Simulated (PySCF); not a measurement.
# C6H7NO: a tour of settings

Which settings matter for C6H7NO (`C=NC1=COC=CC1`)?

Computed with PySCF 2.14.0, with density-fitted response routines of our own, on a single molecule in the gas phase. Atoms are numbered from 0 throughout.

## 1. The starting structure

15 atoms, charge 0, multiplicity 1; geometry from: GFN2-xTB.

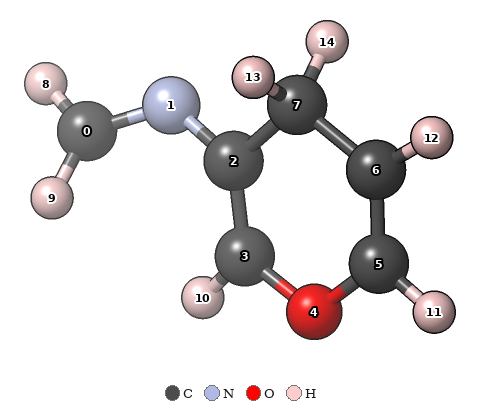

The starting geometry (carbon dark grey, nitrogen light blue, oxygen red, hydrogen pink), atoms numbered; sticks join atoms by distance.

## 2. Spin-spin couplings: BP86/Sadlej pVTZ

What the job is given:

```
{"job": {"kind": "j", "xc": "BP86", "basis": "Sadlej pVTZ", "scf": {"guess": "random", "max_cycle": 79}}, "charge": 0, "multiplicity": 1}
C      2.643851     0.451380    -0.770697
N      1.594964     0.929263    -0.266334
C      0.442653     0.207393    -0.051806
C      0.440008    -1.039039     0.437192
O     -0.669537    -1.725579     0.831451
C     -1.848094    -1.042988     0.765571
C     -1.989151     0.188431     0.299461
C     -0.841804     0.972243    -0.267141
H      3.509638     1.092775    -0.841281
H      2.741208    -0.566851    -1.155604
H      1.344082    -1.591725     0.646127
H     -2.657412    -1.634131     1.166150
H     -2.957199     0.660992     0.318062
H     -0.993116     1.149263    -1.340135
H     -0.764503     1.956563     0.207071
```

Level: BP86/Sadlej pVTZ indirect spin-spin coupling, non-relativistic, gas phase.

Launch:

```console
$ OMP_NUM_THREADS=1 python probes_run.py task.json out
```

The driver reads the jobs from task.json and runs them one after another.

Output:

```text
start from random orthonormal orbitals
final grid: 127056 points
cycle   1  E = -302.6183083902  dE = -2.901e+02  |g| = 1.513e+01  |ddm| = 8.780e+04
cycle   2  E = -265.5990551919  dE =  3.702e+01  |g| = 1.069e+01  |ddm| = 1.596e+03
cycle   3  E = -295.5144287914  dE = -2.992e+01  |g| = 1.324e+01  |ddm| = 1.017e+03
cycle   4  E = -341.9145932621  dE = -4.640e+01  |g| = 7.011e+00  |ddm| = 3.168e+02
cycle   5  E = -351.9531185149  dE = -1.004e+01  |g| = 5.484e+00  |ddm| = 1.001e+02
cycle   6  E = -354.4827111372  dE = -2.530e+00  |g| = 5.100e+00  |ddm| = 5.668e+01
cycle   7  E = -362.3566688018  dE = -7.874e+00  |g| = 1.450e+00  |ddm| = 2.411e+01
cycle   8  E = -362.4643046390  dE = -1.076e-01  |g| = 1.327e+00  |ddm| = 1.578e+01
cycle   9  E = -362.7867080983  dE = -3.224e-01  |g| = 4.140e-01  |ddm| = 9.334e+00
cycle  10  E = -362.8088546591  dE = -2.215e-02  |g| = 2.613e-01  |ddm| = 3.552e+00
cycle  11  E = -362.8255027457  dE = -1.665e-02  |g| = 5.231e-02  |ddm| = 1.483e+00
cycle  12  E = -362.8259161035  dE = -4.134e-04  |g| = 3.673e-02  |ddm| = 5.008e-01
cycle  13  E = -362.8262499943  dE = -3.339e-04  |g| = 7.319e-03  |ddm| = 2.127e-01
cycle  14  E = -362.8262583412  dE = -8.347e-06  |g| = 4.867e-03  |ddm| = 6.747e-02
cycle  15  E = -362.8262647324  dE = -6.391e-06  |g| = 1.191e-03  |ddm| = 3.078e-02
cycle  16  E = -362.8262651033  dE = -3.709e-07  |g| = 2.445e-04  |ddm| = 1.307e-02
cycle  17  E = -362.8262651107  dE = -7.387e-09  |g| = 1.007e-04  |ddm| = 2.368e-03
cycle  18  E = -362.8262651095  dE =  1.149e-09  |g| = 1.181e-04  |ddm| = 9.411e-04
cycle  19  E = -362.8262651132  dE = -3.629e-09  |g| = 1.442e-05  |ddm| = 6.757e-04
cycle  20  E = -362.8262651132  dE = -5.650e-11  |g| = 2.851e-06  |ddm| = 1.303e-04
converged SCF energy = -362.8262651132

Indirect spin-spin couplings (Hz)
  i      j    bonds     total        FC       PSO       DSO        SD
  0 C    1 N    1     -2.254    -7.868     7.016    -0.064    -1.338
  0 C    2 C    2     -2.759    -2.405    -0.293    -0.060         -
  0 C    3 C    3      7.075     6.721     0.346     0.008         -
  0 C    4 O    4     -0.438    -0.422    -0.048     0.032         -
  0 C    6 C    4      0.674     0.782    -0.039    -0.069         -
  0 C    7 C    3      4.550     4.522     0.107    -0.080         -
  0 C    8 H    1    158.798   158.370    -0.315     0.743         -
  0 C    9 H    1    135.309   134.974    -0.486     0.821         -
  0 C   10 H    4     -1.245    -1.269    -0.175     0.200         -
  0 C   11 H    6     -0.192    -0.099     0.193    -0.286         -
  0 C   13 H    4     -0.746    -0.679     0.120    -0.187         -
  0 C   14 H    4     -0.660    -0.552     0.219    -0.328         -
  1 N    2 C    1      1.845     0.023     2.201    -0.123    -0.257
  1 N    3 C    2      1.313     1.572    -0.712    -0.000     0.453
  1 N    4 O    3     -0.607    -0.793     0.337    -0.017    -0.134
  1 N    6 C    3     -2.299    -2.342    -0.003     0.021     0.024
  1 N    7 C    2     -7.971    -8.164     0.198    -0.015     0.009
  1 N    8 H    2     -9.644   -10.989     1.299     0.194    -0.148
  1 N    9 H    2      3.850     2.362     1.296     0.239    -0.048
  1 N   10 H    3     -0.918    -0.979    -0.002    -0.001     0.063
  1 N   12 H    4     -0.588    -0.638    -0.059     0.116    -0.006
  1 N   13 H    3      0.033    -0.017     0.042    -0.015     0.022
  1 N   14 H    3     -1.239    -1.358     0.226    -0.083    -0.024
  2 C    3 C    1     77.156    84.502    -7.677     0.332         -
  2 C    4 O    2      4.731     2.994     1.733     0.005         -
  2 C    5 C    3      9.175     9.168    -0.027     0.034         -
  2 C    6 C    2     -0.497    -0.790     0.227     0.066         -
  2 C    7 C    1     38.237    38.792    -0.862     0.306         -
  2 C    8 H    3     14.156    14.501     0.189    -0.533         -
  2 C    9 H    3      8.682     8.877    -0.239     0.045         -
  2 C   10 H    2      5.631     6.979    -1.112    -0.236         -
  2 C   11 H    4     -0.823    -0.633     0.208    -0.398         -
  2 C   12 H    3      6.036     6.131     0.262    -0.356         -
  2 C   13 H    2     -5.186    -5.239    -0.060     0.113         -
  2 C   14 H    2     -5.607    -5.689    -0.022     0.104         -
  3 C    4 O    1     36.128    33.317     2.962    -0.151         -
  3 C    5 C    2     -3.096    -2.896    -0.174    -0.025         -
  3 C    6 C    3      5.878     5.885    -0.021     0.013         -
  3 C    7 C    2      2.851     2.950    -0.109     0.010         -
  3 C    8 H    4     -1.672    -1.673     0.301    -0.299         -
  3 C    9 H    4     -0.831    -0.988    -0.128     0.285         -
  3 C   10 H    1    162.329   161.530    -0.414     1.214         -
  3 C   11 H    3      6.751     7.075     0.287    -0.611         -
  3 C   12 H    4     -0.387    -0.176     0.223    -0.434         -
  3 C   13 H    3      0.823     0.947     0.137    -0.262         -
  3 C   14 H    3      1.968     2.069     0.229    -0.329         -
  4 O    5 C    1     34.498    31.800     2.843    -0.145         -
  4 O    6 C    2      4.637     2.741     1.871     0.024         -
  4 O    7 C    3     -1.315    -1.510     0.186     0.009         -
  4 O   10 H    2    -20.412   -20.594     0.102     0.080         -
  4 O   11 H    2    -22.397   -22.621     0.128     0.096         -
  4 O   12 H    3     -2.238    -2.966     0.435     0.293         -
  4 O   13 H    4     -0.915    -1.081     0.009     0.156         -
  4 O   14 H    4     -0.546    -0.755     0.020     0.189         -
  5 C    6 C    1     72.113    80.114    -8.252     0.250         -
  5 C    7 C    2     -1.396    -1.156    -0.238    -0.002         -
  5 C   10 H    3      5.751     6.076     0.279    -0.604         -
  5 C   11 H    1    165.149   164.390    -0.335     1.094         -
  5 C   12 H    2      9.281    10.777    -1.171    -0.325         -
  5 C   13 H    3      1.770     1.933     0.122    -0.284         -
  5 C   14 H    3      3.361     3.516     0.188    -0.343         -
  6 C    7 C    1     29.082    29.725    -0.893     0.250         -
  6 C   10 H    4     -0.615    -0.388     0.228    -0.455         -
  6 C   11 H    2      9.654    10.985    -0.885    -0.446         -
  6 C   12 H    1    140.444   139.287     0.197     0.959         -
  6 C   13 H    2     -4.280    -4.260     0.019    -0.038         -
  6 C   14 H    2     -4.634    -4.623     0.039    -0.050         -
  7 C    8 H    4     -0.664    -0.591     0.211    -0.284         -
  7 C   10 H    3      2.944     3.194     0.216    -0.466         -
  7 C   11 H    3      4.760     5.040     0.191    -0.471         -
  7 C   12 H    2      3.127     3.284     0.046    -0.203         -
  7 C   13 H    1    112.980   111.427     0.555     0.998         -
  7 C   14 H    1    111.637   110.185     0.458     0.995         -
  8 H    9 H    2     13.467    14.277     2.470    -3.280         -
  8 H   10 H    5      0.212     0.469     0.577    -0.834         -
  8 H   11 H    7     -0.296    -0.002     0.743    -1.036         -
  8 H   12 H    6     -0.150     0.117     0.707    -0.974         -
  8 H   14 H    5     -0.285    -0.058     0.584    -0.811         -
  9 H   10 H    5      0.774     0.213    -1.332     1.893         -
  9 H   11 H    7     -0.266    -0.023     0.634    -0.877         -
  9 H   12 H    6     -0.314    -0.037     0.707    -0.984         -
  9 H   14 H    5     -0.412    -0.049     0.940    -1.303         -
 10 H   11 H    4     -0.503     0.068     1.482    -2.054         -
 10 H   12 H    5     -0.158     0.456     1.309    -1.922         -
 10 H   13 H    4     -2.256    -1.746     1.200    -1.710         -
 10 H   14 H    4     -0.668    -0.165     1.219    -1.723         -
 11 H   12 H    3      4.230     4.492     0.265    -0.527         -
 11 H   13 H    4     -2.630    -2.145     1.154    -1.639         -
 11 H   14 H    4     -1.811    -1.325     1.195    -1.681         -
 12 H   13 H    3      2.247     2.387     0.560    -0.699         -
 12 H   14 H    3      3.764     3.796     0.366    -0.397         -
 13 H   14 H    2    -15.188   -14.934     1.525    -1.779         -
```

Run time: 1.7 min. Hardware: 1 thread of Intel Xeon Platinum 8375C at 2.90GHz, shared host; peak memory 0.73 GiB.

Despite a poor start guess, the SCF converged in 20 cycles.

This basis has no tight s functions, so the Fermi-contact terms are rough.

A choice of the couplings up to four bonds, sorted by the number of bonds, with means over like pairs; isotopes 13C, 1H, 15N, 17O:

```tsv
pair	bonds	J (Hz)	Fermi contact (Hz)	dihedral (°)
C5–H11	1	165.1	164.4	–
C3–H10	1	162.3	161.5	–
C0–H8	1	158.8	158.4	–
C6–H12	1	140.4	139.3	–
C0–H9	1	135.3	135.0	–
C7–H13	1	112.3	110.8	–
C2–C3	1	77.2	84.5	–
C5–C6	1	72.1	80.1	–
C2–C7	1	38.2	38.8	–
O4–H11	2	-22.4	-22.6	–
O4–H10	2	-20.4	-20.6	–
H13–H14	2	-15.2	-14.9	–
H8–H9	2	13.5	14.3	–
C6–H11	2	9.7	11.0	–
N1–H8	2	-9.6	-11.0	–
C5–H12	2	9.3	10.8	–
N1–C7	2	-8.0	-8.2	–
C2–H10	2	5.6	7.0	–
C2–H8	3	14.2	14.5	-177
C2–C5	3	9.2	9.2	–
C2–H9	3	8.7	8.9	4
C0–C3	3	7.1	6.7	42
C3–H11	3	6.8	7.1	-176
C2–H12	3	6.0	6.1	173
C3–C6	3	5.9	5.9	–
C5–H10	3	5.8	6.1	172
C7–H11	3	4.8	5.0	-179
H11–H13	4	-2.2	-1.7	–
C3–H8	4	-1.7	-1.7	–
H10–H13	4	-1.5	-1.0	–
C0–H10	4	-1.2	-1.3	–
```

The spin-dipole term was solved for some atoms only; pairs without it lack that part.

The response was solved for the nuclei of C, H, N alone, so couplings that need other nuclei can be missing.

Quadrupole couplings from the field gradients of the same density:

```tsv
atom	isotope	eQq/h (MHz)	η
O4	17O	-9.227	0.53
N1	14N	-4.623	0.38
```

## 3. Spin-spin couplings: OPBE/aug-cc-pVDZ

Settings changed since step 2:

```diff
@@ -1,2 +1,2 @@
-{"job": {"kind": "j", "xc": "BP86", "basis": "Sadlej pVTZ", "scf": {"guess": "random", "max_cycle": 79}}, "charge": 0, "multiplicity": 1}
+{"job": {"kind": "j", "xc": "OPBE", "basis": "aug-cc-pVDZ"}, "charge": 0, "multiplicity": 1}
 C      2.643851     0.451380    -0.770697
```

Method: OPBE/aug-cc-pVDZ indirect spin-spin coupling, non-relativistic, gas phase.

Output:

```text
coarse grid: 13008 points
cycle   1  E = -362.5762312516  dE =  1.209e+00  |g| = 5.376e-01  |ddm| = 1.179e+01
cycle   2  E = -362.4452166595  dE =  1.310e-01  |g| = 9.170e-01  |ddm| = 3.639e+00
cycle   3  E = -362.6382515395  dE = -1.930e-01  |g| = 2.200e-01  |ddm| = 2.068e+00
cycle   4  E = -362.6488067466  dE = -1.056e-02  |g| = 8.221e-02  |ddm| = 4.984e-01
cycle   5  E = -362.6503164414  dE = -1.510e-03  |g| = 2.692e-02  |ddm| = 1.995e-01
cycle   6  E = -362.6504863762  dE = -1.699e-04  |g| = 8.016e-03  |ddm| = 7.495e-02
cycle   7  E = -362.6504993959  dE = -1.302e-05  |g| = 3.475e-03  |ddm| = 2.682e-02
cycle   8  E = -362.6505024351  dE = -3.039e-06  |g| = 7.220e-04  |ddm| = 8.715e-03
final grid: 127056 points
cycle   9  E = -362.6473091189  dE = -5.558e-05  |g| = 2.657e-02  |ddm| = 7.511e-01
cycle  10  E = -362.6466570211  dE =  6.521e-04  |g| = 6.163e-02  |ddm| = 1.446e-01
cycle  11  E = -362.6474143934  dE = -7.574e-04  |g| = 1.144e-02  |ddm| = 9.721e-02
cycle  12  E = -362.6474519322  dE = -3.754e-05  |g| = 1.732e-03  |ddm| = 2.672e-02
cycle  13  E = -362.6474526348  dE = -7.026e-07  |g| = 5.185e-04  |ddm| = 4.345e-03
cycle  14  E = -362.6474526851  dE = -5.032e-08  |g| = 2.840e-04  |ddm| = 1.310e-03
cycle  15  E = -362.6474527044  dE = -1.926e-08  |g| = 6.242e-05  |ddm| = 6.170e-04
cycle  16  E = -362.6474527052  dE = -8.076e-10  |g| = 3.261e-05  |ddm| = 2.481e-04
cycle  17  E = -362.6474527054  dE = -2.753e-10  |g| = 8.140e-06  |ddm| = 9.204e-05
converged SCF energy = -362.6474527054

Indirect spin-spin couplings (Hz)
  i      j    bonds     total        FC       PSO       DSO        SD
  0 C    1 N    1    -14.464   -19.408     6.250    -0.068    -1.238
  0 C    2 C    2     -2.749    -2.424    -0.266    -0.059         -
  0 C    3 C    3      7.324     7.008     0.308     0.008         -
  0 C    4 O    4     -0.631    -0.616    -0.048     0.032         -
  0 C    5 C    5     -0.300    -0.246     0.012    -0.066         -
  0 C    6 C    4      0.639     0.743    -0.036    -0.068         -
  0 C    7 C    3      2.749     2.737     0.092    -0.079         -
  0 C    8 H    1    174.542   174.048    -0.236     0.729         -
  0 C    9 H    1    163.953   163.486    -0.333     0.800         -
  0 C   10 H    4     -2.238    -2.251    -0.187     0.200         -
  0 C   11 H    6     -0.201    -0.103     0.188    -0.287         -
  0 C   13 H    4     -0.886    -0.810     0.112    -0.187         -
  0 C   14 H    4     -0.615    -0.497     0.210    -0.328         -
  1 N    2 C    1    -16.957   -18.572     1.940    -0.125    -0.201
  1 N    3 C    2      0.616     0.856    -0.639    -0.001     0.400
  1 N    4 O    3     -0.375    -0.559     0.318    -0.017    -0.118
  1 N    6 C    3     -1.779    -1.821    -0.001     0.021     0.023
  1 N    7 C    2     -6.576    -6.746     0.179    -0.015     0.006
  1 N    8 H    2     -6.542    -7.854     1.240     0.195    -0.123
  1 N    9 H    2      4.604     3.209     1.216     0.238    -0.059
  1 N   10 H    3     -0.502    -0.562     0.006    -0.002     0.056
  1 N   12 H    4     -0.470    -0.521    -0.060     0.116    -0.006
  1 N   13 H    3     -0.199    -0.243     0.037    -0.014     0.020
  1 N   14 H    3     -0.801    -0.907     0.212    -0.081    -0.025
  2 C    3 C    1    166.391   172.799    -6.742     0.334         -
  2 C    4 O    2      3.024     1.434     1.587     0.004         -
  2 C    5 C    3      2.460     2.464    -0.038     0.034         -
  2 C    6 C    2      0.516     0.265     0.185     0.066         -
  2 C    7 C    1     98.069    98.521    -0.759     0.307         -
  2 C    8 H    3     13.323    13.665     0.193    -0.535         -
  2 C    9 H    3      7.452     7.641    -0.233     0.044         -
  2 C   10 H    2      2.915     4.209    -1.055    -0.239         -
  2 C   11 H    4     -0.914    -0.721     0.208    -0.401         -
  2 C   12 H    3      5.730     5.830     0.259    -0.359         -
  2 C   13 H    2     -9.183    -9.256    -0.035     0.108         -
  2 C   14 H    2     -8.597    -8.691    -0.007     0.100         -
  3 C    4 O    1     15.366    12.813     2.708    -0.155         -
  3 C    5 C    2     -4.199    -4.010    -0.166    -0.023         -
  3 C    6 C    3      0.844     0.866    -0.036     0.014         -
  3 C    7 C    2     -1.257    -1.175    -0.092     0.010         -
  3 C    8 H    4     -2.630    -2.618     0.291    -0.302         -
  3 C    9 H    4     -1.559    -1.705    -0.137     0.283         -
  3 C   10 H    1    186.335   185.475    -0.338     1.197         -
  3 C   11 H    3      5.469     5.793     0.287    -0.612         -
  3 C   12 H    4     -0.434    -0.221     0.223    -0.435         -
  3 C   13 H    3      2.231     2.353     0.141    -0.264         -
  3 C   14 H    3      2.151     2.253     0.230    -0.331         -
  4 O    5 C    1     14.543    12.089     2.603    -0.149         -
  4 O    6 C    2      2.917     1.159     1.735     0.023         -
  4 O    7 C    3     -0.282    -0.454     0.164     0.008         -
  4 O    8 H    5      0.213     0.181    -0.124     0.156         -
  4 O    9 H    5      0.195     0.198    -0.053     0.050         -
  4 O   10 H    2    -15.665   -15.843     0.095     0.082         -
  4 O   11 H    2    -16.561   -16.774     0.113     0.099         -
  4 O   12 H    3     -2.248    -2.947     0.407     0.293         -
  4 O   13 H    4     -1.784    -1.941     0.002     0.155         -
  4 O   14 H    4     -1.125    -1.326     0.012     0.188         -
  5 C    6 C    1    166.782   173.815    -7.287     0.253         -
  5 C    7 C    2     -3.454    -3.241    -0.211    -0.002         -
  5 C   10 H    3      5.059     5.386     0.278    -0.604         -
  5 C   11 H    1    187.056   186.218    -0.238     1.076         -
  5 C   12 H    2      6.934     8.395    -1.129    -0.332         -
  5 C   13 H    3      3.549     3.704     0.132    -0.287         -
  5 C   14 H    3      3.865     4.019     0.192    -0.346         -
  6 C    7 C    1     85.972    86.525    -0.803     0.251         -
  6 C    9 H    5     -0.237    -0.146     0.101    -0.192         -
  6 C   10 H    4     -0.776    -0.546     0.227    -0.457         -
  6 C   11 H    2      5.974     7.279    -0.856    -0.449         -
  6 C   12 H    1    168.027   166.827     0.253     0.947         -
  6 C   13 H    2     -9.468    -9.455     0.029    -0.042         -
  6 C   14 H    2     -9.611    -9.600     0.044    -0.054         -
  7 C    8 H    4     -0.688    -0.610     0.208    -0.285         -
  7 C    9 H    4     -0.324    -0.248     0.147    -0.223         -
  7 C   10 H    3      4.092     4.335     0.225    -0.468         -
  7 C   11 H    3      5.409     5.679     0.204    -0.474         -
  7 C   12 H    2      1.644     1.792     0.059    -0.207         -
  7 C   13 H    1    142.692   141.126     0.581     0.985         -
  7 C   14 H    1    132.062   130.573     0.507     0.982         -
  8 H    9 H    2      8.422     9.239     2.517    -3.334         -
  8 H   10 H    5      0.452     0.714     0.578    -0.840         -
  8 H   11 H    7     -0.304    -0.002     0.739    -1.041         -
  8 H   12 H    6     -0.155     0.120     0.703    -0.979         -
  8 H   14 H    5     -0.259    -0.026     0.583    -0.816         -
  9 H   10 H    5      0.856     0.283    -1.330     1.902         -
  9 H   11 H    7     -0.278    -0.028     0.630    -0.880         -
  9 H   12 H    6     -0.306    -0.020     0.702    -0.988         -
  9 H   14 H    5     -0.421    -0.050     0.940    -1.311         -
 10 H   11 H    4     -0.605    -0.017     1.478    -2.067         -
 10 H   12 H    5     -0.214     0.416     1.302    -1.932         -
 10 H   13 H    4     -2.486    -1.963     1.198    -1.721         -
 10 H   14 H    4     -1.001    -0.485     1.217    -1.733         -
 11 H   12 H    3      4.153     4.420     0.278    -0.544         -
 11 H   13 H    4     -2.883    -2.383     1.149    -1.650         -
 11 H   14 H    4     -2.030    -1.528     1.190    -1.692         -
 12 H   13 H    3      2.218     2.362     0.575    -0.719         -
 12 H   14 H    3      3.591     3.625     0.382    -0.416         -
 13 H   14 H    2    -16.288   -16.025     1.581    -1.844         -
```

Run time: 62 s. Hardware: 1 thread of Intel Xeon Platinum 8375C at 2.90GHz, shared host; peak memory 0.73 GiB.

This basis has no tight s functions, so the Fermi-contact terms are rough.

This run: J(C5,H11) 187.1 Hz, J(C3,H10) 186.3 Hz, J(C0,H8) 174.5 Hz (means over like pairs).

[end of part 1 of 2]
